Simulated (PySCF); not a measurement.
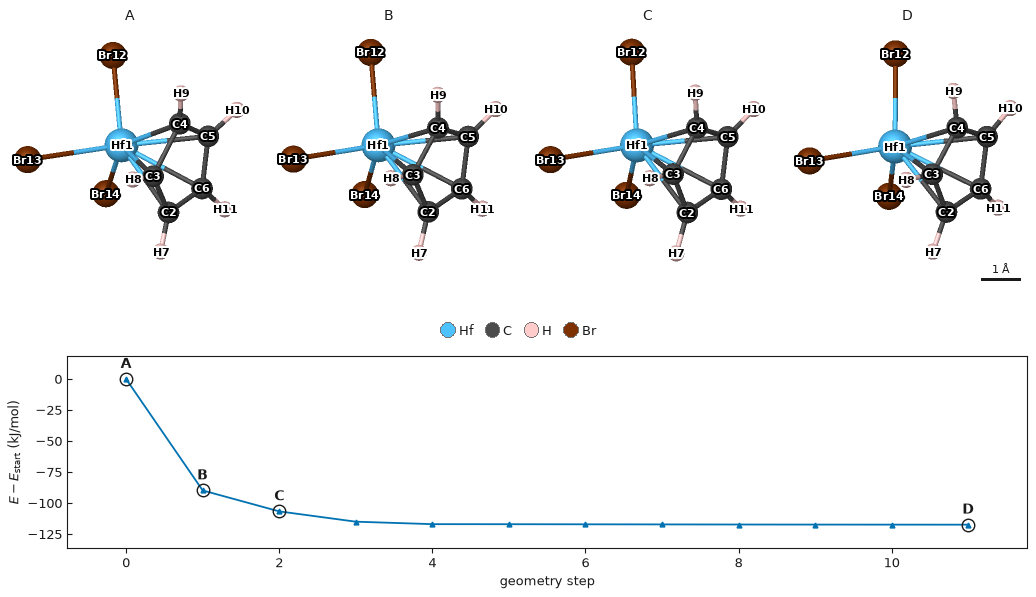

Frames of a relaxation of C5H5Br3Hf, marked on the history of the run. The picture is a ball-and-stick view, seen at a tilt.

The start comes from GFN2-xTB. Its atoms were then displaced at random by about 0.03 Å.

Level of theory: PBE0-D3(BJ)/def2-SVP geometry optimisation, gas phase in PySCF. 

> What happens along the run?

After 11 geometry steps the energy has fallen by 117.3 kJ/mol. The largest move after the best rigid fit is that of Br13, 0.18 Å. By element the largest moves are Br 0.18 Å, H 0.18 Å, C 0.10 Å, Hf 0.10 Å. Near-neighbour distances that change, for instance: Hf1–Br13 2.660 → 2.499 Å, C3–C4 1.568 → 1.415 Å, Hf1–C5 2.360 → 2.495 Å, Hf1–C6 2.396 → 2.495 Å. Bond angles that change, for instance: Hf1–C4–H9 132.3° → 117.8°, Hf1–C2–H7 128.9° → 117.4°, Hf1–C3–H8 128.9° → 118.1°. From step 0 to 1: Br13 moves most (0.18 Å), energy −89.7 kJ/mol. From step 1 to 2: Br13 moves most (0.09 Å), energy −16.9 kJ/mol. From step 2 to 11: Br12 moves most (0.14 Å), energy −10.7 kJ/mol.

```tsv
step	E − E(0), kJ/mol
0	0.00
1	-89.72
2	-106.58
3	-114.88
4	-116.87
5	-116.92
6	-116.99
7	-117.08
8	-117.16
9	-117.21
10	-117.26
11	-117.29
```

The PBE0-D3(BJ)/def2-SVP geometry optimisation behind this (14 atoms in its input) took 7.3 min (wall time) on one thread of Intel Xeon 6975P-C, with a peak memory of 1.5 GiB. The host was shared with other jobs.
